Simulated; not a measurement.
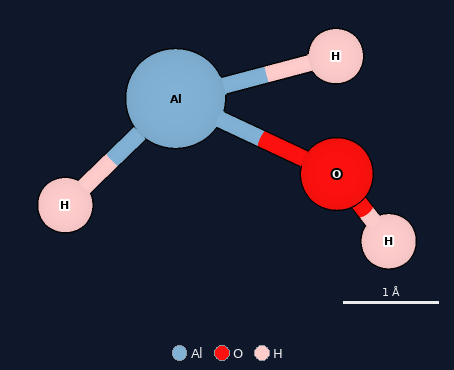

*The input geometry (ball-and-stick view, seen on its broad side). Sticks mark near contacts.*

Bond lengths as drawn: Al–H 1.63 to 1.75 Å, Al–O 1.93 Å and H–O 0.98 Å.

# AlH3O: molecular dynamics (part 1 of 3)

The run: molecular dynamics of AlH3O. Method and program: RKS PBE-D4/def2-SVPD.

It belongs to a series of runs on one base structure; here: dynamics from the highest image of the converged band.

Input file:
```yaml
crystal:
  periodic: [false, false, false]
  atoms:
    - { symbol: Al, position_ang: [0.205344, 0.10128, -0.480321] }
    - { symbol: O, position_ang: [0.857858, 0.168442, 1.333141] }
    - { symbol: H, position_ang: [0.691978, -0.382379, 2.130985] }
    - { symbol: H, position_ang: [1.695653, -0.183969, 0.381778] }
    - { symbol: H, position_ang: [-1.424734, 0.015226, -0.548184] }
basis:
  gaussian: { orbitals: def2-SVPD }
hamiltonian:
  xc: pbe
  dispersion: d4
md:
  timestep: 0.5
  n_steps: 200
  ensemble: nve
  temperature: 100.0
  initial_velocities: maxwell_boltzmann
  seed: 2207
```

Hardware: 2 threads of Arm Neoverse V1, 24 GiB of memory available, shared host.

Launched with:
```bash
dft run input.yaml --threads 2 --pin off --max-ram 3072MiB --backend cpu --events-out ev --progress --plain --runs-dir out
```

What the program printed:
```
Engine: dft, aarch64-unknown-linux-gnu
Functional definition: PBE
  parameter kappa = 0.804
  parameter beta = 0.06672455060314922
  exchange = pbe_x(kappa = kappa, mu = beta*pi^2/3)
  correlation = pbe_c(beta = beta)
606 factors; their error is unknown
mean field evaluation 1: about -8672.8513 eV, gradient 6.4e1 eV
mean field evaluation 2: about -8551.8547 eV, gradient 1.9e2 eV
mean field evaluation 4: about -8680.3745 eV, gradient 1.6e1 eV
mean field evaluation 8: about -8681.4082 eV, gradient 1.6e-1 eV
mean field evaluation 16: about -8681.3718 eV, gradient 8.4e-5 eV
mean field -8681.37181822 eV, -319.0345298743 hartree, gradient 3.2e-5 eV, S^2 0.000000; 0 other end points of the search recorded, 0 dependent functions left out
the calculation of the forces begins
reference -8681.37186071 eV, -319.0345314358 hartree; 12, 12 occupied and 59, 59 virtual orbitals, 606 factors
md step     0: t =     0.00 fs  T =   100.0 K  F+E_penalty+E_count = -8681.41731495 eV  E_kin = 0.038778 eV  conserved = -8681.37853695 eV  (27 SCF iters)
these checks for a lower state are left out or cut short: starts, cluster_reference, orbital_swaps, neighbouring_geometries, increment
606 factors; their error is unknown
mean field -8681.37083703 eV, -319.0344938165 hartree, gradient 2.1e-5 eV, S^2 0.000000; 0 other end points of the search recorded, 0 dependent functions left out
the calculation of the forces begins
reference -8681.37087955 eV, -319.0344953788 hartree; 12, 12 occupied and 59, 59 virtual orbitals, 606 factors
md step     1: t =     0.50 fs  T =    98.0 K  F+E_penalty+E_count = -8681.41652155 eV  E_kin = 0.037994 eV  conserved = -8681.37852709 eV  (31 SCF iters)
[... from here on the SCF iterations and repeated set-up lines of each step are left out, up to the last step ...]
md step     2: t =     1.00 fs  T =    92.3 K  F+E_penalty+E_count = -8681.41429487 eV  E_kin = 0.035786 eV  conserved = -8681.37850922 eV  (31 SCF iters)
md step     3: t =     1.50 fs  T =    83.6 K  F+E_penalty+E_count = -8681.41089998 eV  E_kin = 0.032414 eV  conserved = -8681.37848570 eV  (31 SCF iters)
md step     4: t =     2.00 fs  T =    72.8 K  F+E_penalty+E_count = -8681.40669595 eV  E_kin = 0.028237 eV  conserved = -8681.37845880 eV  (31 SCF iters)
md step     5: t =     2.50 fs  T =    61.0 K  F+E_penalty+E_count = -8681.40209927 eV  E_kin = 0.023668 eV  conserved = -8681.37843077 eV  (31 SCF iters)
md step     6: t =     3.00 fs  T =    49.4 K  F+E_penalty+E_count = -8681.39754834 eV  E_kin = 0.019145 eV  conserved = -8681.37840354 eV  (31 SCF iters)
md step     7: t =     3.50 fs  T =    38.9 K  F+E_penalty+E_count = -8681.39347219 eV  E_kin = 0.015093 eV  conserved = -8681.37837870 eV  (31 SCF iters)
md step     8: t =     4.00 fs  T =    30.7 K  F+E_penalty+E_count = -8681.39026447 eV  E_kin = 0.011907 eV  conserved = -8681.37835746 eV  (31 SCF iters)
md step     9: t =     4.50 fs  T =    25.6 K  F+E_penalty+E_count = -8681.38826337 eV  E_kin = 0.009923 eV  conserved = -8681.37834067 eV  (31 SCF iters)
md step    10: t =     5.00 fs  T =    24.3 K  F+E_penalty+E_count = -8681.38773752 eV  E_kin = 0.009409 eV  conserved = -8681.37832877 eV  (31 SCF iters)
md step    11: t =     5.50 fs  T =    27.2 K  F+E_penalty+E_count = -8681.38887809 eV  E_kin = 0.010556 eV  conserved = -8681.37832185 eV  (31 SCF iters)
md step    12: t =     6.00 fs  T =    34.8 K  F+E_penalty+E_count = -8681.39179698 eV  E_kin = 0.013477 eV  conserved = -8681.37831963 eV  (31 SCF iters)
md step    13: t =     6.50 fs  T =    47.0 K  F+E_penalty+E_count = -8681.39653144 eV  E_kin = 0.018210 eV  conserved = -8681.37832142 eV  (31 SCF iters)
md step    14: t =     7.00 fs  T =    63.8 K  F+E_penalty+E_count = -8681.40305513 eV  E_kin = 0.024729 eV  conserved = -8681.37832616 eV  (31 SCF iters)
md step    15: t =     7.50 fs  T =    85.0 K  F+E_penalty+E_count = -8681.41129544 eV  E_kin = 0.032963 eV  conserved = -8681.37833240 eV  (31 SCF iters)
md step    16: t =     8.00 fs  T =   110.4 K  F+E_penalty+E_count = -8681.42115731 eV  E_kin = 0.042819 eV  conserved = -8681.37833832 eV  (31 SCF iters)
md step    17: t =     8.50 fs  T =   139.8 K  F+E_penalty+E_count = -8681.43255335 eV  E_kin = 0.054212 eV  conserved = -8681.37834169 eV  (28 SCF iters)
md step    18: t =     9.00 fs  T =   173.0 K  F+E_penalty+E_count = -8681.44544065 eV  E_kin = 0.067101 eV  conserved = -8681.37834001 eV  (31 SCF iters)
md step    19: t =     9.50 fs  T =   210.3 K  F+E_penalty+E_count = -8681.45986321 eV  E_kin = 0.081533 eV  conserved = -8681.37833006 eV  (30 SCF iters)
md step    20: t =    10.00 fs  T =   251.9 K  F+E_penalty+E_count = -8681.47600058 eV  E_kin = 0.097692 eV  conserved = -8681.37830899 eV  (30 SCF iters)
md step    21: t =    10.50 fs  T =   299.0 K  F+E_penalty+E_count = -8681.49421681 eV  E_kin = 0.115943 eV  conserved = -8681.37827385 eV  (30 SCF iters)
md step    22: t =    11.00 fs  T =   353.0 K  F+E_penalty+E_count = -8681.51510718 eV  E_kin = 0.136885 eV  conserved = -8681.37822248 eV  (30 SCF iters)
md step    23: t =    11.50 fs  T =   416.2 K  F+E_penalty+E_count = -8681.53953441 eV  E_kin = 0.161380 eV  conserved = -8681.37815392 eV  (30 SCF iters)
md step    24: t =    12.00 fs  T =   491.5 K  F+E_penalty+E_count = -8681.56864650 eV  E_kin = 0.190578 eV  conserved = -8681.37806894 eV  (30 SCF iters)
md step    25: t =    12.50 fs  T =   582.5 K  F+E_penalty+E_count = -8681.60386774 eV  E_kin = 0.225898 eV  conserved = -8681.37797017 eV  (30 SCF iters, 3 dispersion substeps)
md step    26: t =    13.00 fs  T =   693.7 K  F+E_penalty+E_count = -8681.64685539 eV  E_kin = 0.268992 eV  conserved = -8681.37786386 eV  (30 SCF iters, 3 dispersion substeps)
md step    27: t =    13.50 fs  T =   829.5 K  F+E_penalty+E_count = -8681.69941491 eV  E_kin = 0.321656 eV  conserved = -8681.37775869 eV  (30 SCF iters, 3 dispersion substeps)
md step    28: t =    14.00 fs  T =   994.6 K  F+E_penalty+E_count = -8681.76337137 eV  E_kin = 0.385705 eV  conserved = -8681.37766646 eV  (29 SCF iters, 3 dispersion substeps)
md step    29: t =    14.50 fs  T =  1193.4 K  F+E_penalty+E_count = -8681.84039681 eV  E_kin = 0.462796 eV  conserved = -8681.37760083 eV  (29 SCF iters, 3 dispersion substeps)
md step    30: t =    15.00 fs  T =  1429.2 K  F+E_penalty+E_count = -8681.93180363 eV  E_kin = 0.554226 eV  conserved = -8681.37757772 eV  (29 SCF iters, 3 dispersion substeps)
md step    31: t =    15.50 fs  T =  1703.8 K  F+E_penalty+E_count = -8682.03831166 eV  E_kin = 0.660698 eV  conserved = -8681.37761345 eV  (28 SCF iters, 3 dispersion substeps)
md step    32: t =    16.00 fs  T =  2016.8 K  F+E_penalty+E_count = -8682.15981173 eV  E_kin = 0.782089 eV  conserved = -8681.37772242 eV  (28 SCF iters, 3 dispersion substeps)
md step    33: t =    16.50 fs  T =  2365.4 K  F+E_penalty+E_count = -8682.29516114 eV  E_kin = 0.917248 eV  conserved = -8681.37791359 eV  (28 SCF iters, 3 dispersion substeps)
md step    34: t =    17.00 fs  T =  2743.5 K  F+E_penalty+E_count = -8682.44205980 eV  E_kin = 1.063873 eV  conserved = -8681.37818666 eV  (28 SCF iters, 3 dispersion substeps)
md step    35: t =    17.50 fs  T =  3142.3 K  F+E_penalty+E_count = -8682.59705846 eV  E_kin = 1.218529 eV  conserved = -8681.37852969 eV  (27 SCF iters, 3 dispersion substeps)
md step    36: t =    18.00 fs  T =  3550.5 K  F+E_penalty+E_count = -8682.75573282 eV  E_kin = 1.376814 eV  conserved = -8681.37891914 eV  (27 SCF iters, 3 dispersion substeps)
md step    37: t =    18.50 fs  T =  3955.1 K  F+E_penalty+E_count = -8682.91302236 eV  E_kin = 1.533700 eV  conserved = -8681.37932190 eV  (26 SCF iters, 3 dispersion substeps)
md step    38: t =    19.00 fs  T =  4342.7 K  F+E_penalty+E_count = -8683.06369693 eV  E_kin = 1.683995 eV  conserved = -8681.37970235 eV  (28 SCF iters, 3 dispersion substeps)
md step    39: t =    19.50 fs  T =  4700.7 K  F+E_penalty+E_count = -8683.20285702 eV  E_kin = 1.822827 eV  conserved = -8681.38003004 eV  (28 SCF iters, 3 dispersion substeps)
md step    40: t =    20.00 fs  T =  5018.5 K  F+E_penalty+E_count = -8683.32636806 eV  E_kin = 1.946086 eV  conserved = -8681.38028216 eV  (27 SCF iters, 3 dispersion substeps)
md step    41: t =    20.50 fs  T =  5288.4 K  F+E_penalty+E_count = -8683.43117543 eV  E_kin = 2.050728 eV  conserved = -8681.38044747 eV  (28 SCF iters, 3 dispersion substeps)
md step    42: t =    21.00 fs  T =  5505.5 K  F+E_penalty+E_count = -8683.51546120 eV  E_kin = 2.134937 eV  conserved = -8681.38052462 eV  (27 SCF iters, 3 dispersion substeps)
md step    43: t =    21.50 fs  T =  5668.5 K  F+E_penalty+E_count = -8683.57864707 eV  E_kin = 2.198123 eV  conserved = -8681.38052426 eV  (29 SCF iters, 3 dispersion substeps)
md step    44: t =    22.00 fs  T =  5778.5 K  F+E_penalty+E_count = -8683.62124340 eV  E_kin = 2.240780 eV  conserved = -8681.38046307 eV  (29 SCF iters, 3 dispersion substeps)
md step    45: t =    22.50 fs  T =  5839.0 K  F+E_penalty+E_count = -8683.64459572 eV  E_kin = 2.264236 eV  conserved = -8681.38035952 eV  (29 SCF iters, 3 dispersion substeps)
md step    46: t =    23.00 fs  T =  5854.7 K  F+E_penalty+E_count = -8683.65056385 eV  E_kin = 2.270332 eV  conserved = -8681.38023194 eV  (29 SCF iters, 3 dispersion substeps)
md step    47: t =    23.50 fs  T =  5830.9 K  F+E_penalty+E_count = -8683.64118678 eV  E_kin = 2.261093 eV  conserved = -8681.38009418 eV  (28 SCF iters, 3 dispersion substeps)
md step    48: t =    24.00 fs  T =  5772.6 K  F+E_penalty+E_count = -8683.61844439 eV  E_kin = 2.238488 eV  conserved = -8681.37995652 eV  (29 SCF iters, 3 dispersion substeps)
md step    49: t =    24.50 fs  T =  5684.5 K  F+E_penalty+E_count = -8683.58415426 eV  E_kin = 2.204330 eV  conserved = -8681.37982381 eV  (29 SCF iters, 3 dispersion substeps)
md step    50: t =    25.00 fs  T =  5571.0 K  F+E_penalty+E_count = -8683.54003233 eV  E_kin = 2.160337 eV  conserved = -8681.37969558 eV  (28 SCF iters, 3 dispersion substeps)
md step    51: t =    25.50 fs  T =  5436.8 K  F+E_penalty+E_count = -8683.48785535 eV  E_kin = 2.108279 eV  conserved = -8681.37957616 eV  (29 SCF iters, 3 dispersion substeps)
md step    52: t =    26.00 fs  T =  5286.3 K  F+E_penalty+E_count = -8683.42941039 eV  E_kin = 2.049938 eV  conserved = -8681.37947219 eV  (29 SCF iters, 3 dispersion substeps)
md step    53: t =    26.50 fs  T =  5123.8 K  F+E_penalty+E_count = -8683.36628101 eV  E_kin = 1.986895 eV  conserved = -8681.37938574 eV  (29 SCF iters, 3 dispersion substeps)
md step    54: t =    27.00 fs  T =  4952.4 K  F+E_penalty+E_count = -8683.29974891 eV  E_kin = 1.920435 eV  conserved = -8681.37931429 eV  (29 SCF iters, 3 dispersion substeps)
md step    55: t =    27.50 fs  T =  4774.8 K  F+E_penalty+E_count = -8683.23082981 eV  E_kin = 1.851576 eV  conserved = -8681.37925408 eV  (29 SCF iters, 3 dispersion substeps)
md step    56: t =    28.00 fs  T =  4593.2 K  F+E_penalty+E_count = -8683.16034929 eV  E_kin = 1.781148 eV  conserved = -8681.37920169 eV  (26 SCF iters, 3 dispersion substeps)
md step    57: t =    28.50 fs  T =  4409.4 K  F+E_penalty+E_count = -8683.08901611 eV  E_kin = 1.709863 eV  conserved = -8681.37915360 eV  (28 SCF iters, 3 dispersion substeps)
md step    58: t =    29.00 fs  T =  4225.0 K  F+E_penalty+E_count = -8683.01748999 eV  E_kin = 1.638384 eV  conserved = -8681.37910609 eV  (29 SCF iters, 3 dispersion substeps)
md step    59: t =    29.50 fs  T =  4042.0 K  F+E_penalty+E_count = -8682.94644378 eV  E_kin = 1.567388 eV  conserved = -8681.37905601 eV  (29 SCF iters, 3 dispersion substeps)
md step    60: t =    30.00 fs  T =  3862.0 K  F+E_penalty+E_count = -8682.87661580 eV  E_kin = 1.497615 eV  conserved = -8681.37900071 eV  (28 SCF iters, 3 dispersion substeps)
md step    61: t =    30.50 fs  T =  3687.4 K  F+E_penalty+E_count = -8682.80885205 eV  E_kin = 1.429914 eV  conserved = -8681.37893807 eV  (28 SCF iters, 3 dispersion substeps)
md step    62: t =    31.00 fs  T =  3520.7 K  F+E_penalty+E_count = -8682.74413692 eV  E_kin = 1.365270 eV  conserved = -8681.37886689 eV  (29 SCF iters, 3 dispersion substeps)
md step    63: t =    31.50 fs  T =  3364.8 K  F+E_penalty+E_count = -8682.68360587 eV  E_kin = 1.304818 eV  conserved = -8681.37878793 eV  (28 SCF iters, 3 dispersion substeps)
md step    64: t =    32.00 fs  T =  3223.0 K  F+E_penalty+E_count = -8682.62852770 eV  E_kin = 1.249824 eV  conserved = -8681.37870378 eV  (29 SCF iters, 3 dispersion substeps)
md step    65: t =    32.50 fs  T =  3098.8 K  F+E_penalty+E_count = -8682.58025318 eV  E_kin = 1.201635 eV  conserved = -8681.37861840 eV  (29 SCF iters, 3 dispersion substeps)
md step    66: t =    33.00 fs  T =  2995.5 K  F+E_penalty+E_count = -8682.54012745 eV  E_kin = 1.161589 eV  conserved = -8681.37853861 eV  (29 SCF iters, 3 dispersion substeps)
md step    67: t =    33.50 fs  T =  2916.3 K  F+E_penalty+E_count = -8682.50935159 eV  E_kin = 1.130879 eV  conserved = -8681.37847306 eV  (29 SCF iters, 3 dispersion substeps)
md step    68: t =    34.00 fs  T =  2863.4 K  F+E_penalty+E_count = -8682.48881191 eV  E_kin = 1.110381 eV  conserved = -8681.37843108 eV  (28 SCF iters, 3 dispersion substeps)
md step    69: t =    34.50 fs  T =  2838.2 K  F+E_penalty+E_count = -8682.47899957 eV  E_kin = 1.100582 eV  conserved = -8681.37841781 eV  (29 SCF iters, 3 dispersion substeps)
md step    70: t =    35.00 fs  T =  2841.4 K  F+E_penalty+E_count = -8682.48027185 eV  E_kin = 1.101837 eV  conserved = -8681.37843520 eV  (29 SCF iters, 3 dispersion substeps)
md step    71: t =    35.50 fs  T =  2874.4 K  F+E_penalty+E_count = -8682.49312652 eV  E_kin = 1.114626 eV  conserved = -8681.37850062 eV  (29 SCF iters, 3 dispersion substeps)
md step    72: t =    36.00 fs  T =  2936.7 K  F+E_penalty+E_count = -8682.51743799 eV  E_kin = 1.138793 eV  conserved = -8681.37864518 eV  (28 SCF iters, 3 dispersion substeps)
md step    73: t =    36.50 fs  T =  3023.6 K  F+E_penalty+E_count = -8682.55136209 eV  E_kin = 1.172473 eV  conserved = -8681.37888890 eV  (29 SCF iters, 3 dispersion substeps)
md step    74: t =    37.00 fs  T =  3125.5 K  F+E_penalty+E_count = -8682.59122549 eV  E_kin = 1.211987 eV  conserved = -8681.37923814 eV  (28 SCF iters, 3 dispersion substeps)
md step    75: t =    37.50 fs  T =  3229.1 K  F+E_penalty+E_count = -8682.63187129 eV  E_kin = 1.252183 eV  conserved = -8681.37968801 eV  (25 SCF iters, 3 dispersion substeps)
md step    76: t =    38.00 fs  T =  3318.2 K  F+E_penalty+E_count = -8682.66693460 eV  E_kin = 1.286722 eV  conserved = -8681.38021224 eV  (28 SCF iters, 3 dispersion substeps)
md step    77: t =    38.50 fs  T =  3374.5 K  F+E_penalty+E_count = -8682.68929953 eV  E_kin = 1.308554 eV  conserved = -8681.38074581 eV  (28 SCF iters, 3 dispersion substeps)
md step    78: t =    39.00 fs  T =  3380.6 K  F+E_penalty+E_count = -8682.69211477 eV  E_kin = 1.310944 eV  conserved = -8681.38117055 eV  (28 SCF iters, 3 dispersion substeps)
md step    79: t =    39.50 fs  T =  3324.7 K  F+E_penalty+E_count = -8682.67057055 eV  E_kin = 1.289247 eV  conserved = -8681.38132308 eV  (28 SCF iters, 3 dispersion substeps)
md step    80: t =    40.00 fs  T =  3206.1 K  F+E_penalty+E_count = -8682.62428595 eV  E_kin = 1.243250 eV  conserved = -8681.38103609 eV  (28 SCF iters, 3 dispersion substeps)
md step    81: t =    40.50 fs  T =  3041.4 K  F+E_penalty+E_count = -8682.55962307 eV  E_kin = 1.179394 eV  conserved = -8681.38022954 eV  (28 SCF iters, 3 dispersion substeps)
md step    82: t =    41.00 fs  T =  2866.4 K  F+E_penalty+E_count = -8682.49056257 eV  E_kin = 1.111535 eV  conserved = -8681.37902722 eV  (27 SCF iters, 3 dispersion substeps)
md step    83: t =    41.50 fs  T =  2730.2 K  F+E_penalty+E_count = -8682.43651411 eV  E_kin = 1.058707 eV  conserved = -8681.37780750 eV  (27 SCF iters, 3 dispersion substeps)
md step    84: t =    42.00 fs  T =  2680.4 K  F+E_penalty+E_count = -8682.41649506 eV  E_kin = 1.039413 eV  conserved = -8681.37708180 eV  (27 SCF iters, 3 dispersion substeps)
md step    85: t =    42.50 fs  T =  2744.7 K  F+E_penalty+E_count = -8682.44156452 eV  E_kin = 1.064348 eV  conserved = -8681.37721653 eV  (27 SCF iters, 3 dispersion substeps)
md step    86: t =    43.00 fs  T =  2917.5 K  F+E_penalty+E_count = -8682.50953766 eV  E_kin = 1.131353 eV  conserved = -8681.37818458 eV  (27 SCF iters, 3 dispersion substeps)
md step    87: t =    43.50 fs  T =  3161.2 K  F+E_penalty+E_count = -8682.60541370 eV  E_kin = 1.225832 eV  conserved = -8681.37958128 eV  (27 SCF iters, 3 dispersion substeps)
md step    88: t =    44.00 fs  T =  3420.5 K  F+E_penalty+E_count = -8682.70729295 eV  E_kin = 1.326409 eV  conserved = -8681.38088416 eV  (27 SCF iters, 3 dispersion substeps)
md step    89: t =    44.50 fs  T =  3642.3 K  F+E_penalty+E_count = -8682.79412375 eV  E_kin = 1.412395 eV  conserved = -8681.38172864 eV  (28 SCF iters, 3 dispersion substeps)
md step    90: t =    45.00 fs  T =  3789.0 K  F+E_penalty+E_count = -8682.85131766 eV  E_kin = 1.469304 eV  conserved = -8681.38201372 eV  (28 SCF iters, 3 dispersion substeps)
md step    91: t =    45.50 fs  T =  3844.3 K  F+E_penalty+E_count = -8682.87258203 eV  E_kin = 1.490744 eV  conserved = -8681.38183763 eV  (29 SCF iters, 3 dispersion substeps)
md step    92: t =    46.00 fs  T =  3809.8 K  F+E_penalty+E_count = -8682.85873712 eV  E_kin = 1.477357 eV  conserved = -8681.38137998 eV  (29 SCF iters, 3 dispersion substeps)
md step    93: t =    46.50 fs  T =  3699.0 K  F+E_penalty+E_count = -8682.81519409 eV  E_kin = 1.434384 eV  conserved = -8681.38080974 eV  (27 SCF iters, 3 dispersion substeps)
md step    94: t =    47.00 fs  T =  3530.9 K  F+E_penalty+E_count = -8682.74943797 eV  E_kin = 1.369194 eV  conserved = -8681.38024361 eV  (29 SCF iters, 3 dispersion substeps)
md step    95: t =    47.50 fs  T =  3325.2 K  F+E_penalty+E_count = -8682.66918618 eV  E_kin = 1.289445 eV  conserved = -8681.37974157 eV  (29 SCF iters, 3 dispersion substeps)
md step    96: t =    48.00 fs  T =  3099.9 K  F+E_penalty+E_count = -8682.58140736 eV  E_kin = 1.202081 eV  conserved = -8681.37932592 eV  (30 SCF iters, 3 dispersion substeps)
md step    97: t =    48.50 fs  T =  2870.3 K  F+E_penalty+E_count = -8682.49202674 eV  E_kin = 1.113028 eV  conserved = -8681.37899866 eV  (30 SCF iters, 3 dispersion substeps)
md step    98: t =    49.00 fs  T =  2648.6 K  F+E_penalty+E_count = -8682.40584147 eV  E_kin = 1.027086 eV  conserved = -8681.37875511 eV  (30 SCF iters, 3 dispersion substeps)
md step    99: t =    49.50 fs  T =  2444.1 K  F+E_penalty+E_count = -8682.32633475 eV  E_kin = 0.947754 eV  conserved = -8681.37858026 eV  (30 SCF iters, 3 dispersion substeps)
md step   100: t =    50.00 fs  T =  2262.5 K  F+E_penalty+E_count = -8682.25582417 eV  E_kin = 0.877369 eV  conserved = -8681.37845468 eV  (30 SCF iters, 3 dispersion substeps)
md step   101: t =    50.50 fs  T =  2108.6 K  F+E_penalty+E_count = -8682.19603147 eV  E_kin = 0.817662 eV  conserved = -8681.37836944 eV  (30 SCF iters, 3 dispersion substeps)
md step   102: t =    51.00 fs  T =  1985.6 K  F+E_penalty+E_count = -8682.14829377 eV  E_kin = 0.769972 eV  conserved = -8681.37832135 eV  (30 SCF iters, 3 dispersion substeps)
md step   103: t =    51.50 fs  T =  1895.8 K  F+E_penalty+E_count = -8682.11345741 eV  E_kin = 0.735152 eV  conserved = -8681.37830570 eV  (29 SCF iters, 3 dispersion substeps)
md step   104: t =    52.00 fs  T =  1840.1 K  F+E_penalty+E_count = -8682.09186707 eV  E_kin = 0.713550 eV  conserved = -8681.37831707 eV  (31 SCF iters, 3 dispersion substeps)
md step   105: t =    52.50 fs  T =  1818.3 K  F+E_penalty+E_count = -8682.08345319 eV  E_kin = 0.705104 eV  conserved = -8681.37834932 eV  (31 SCF iters, 3 dispersion substeps)
```

The PBE-D4/def2-SVPD dynamics run behind this (5 atoms in its input) needed 2.4 min of wall time on 2 threads of Arm Neoverse V1. The machine was shared, and the program was a development build.
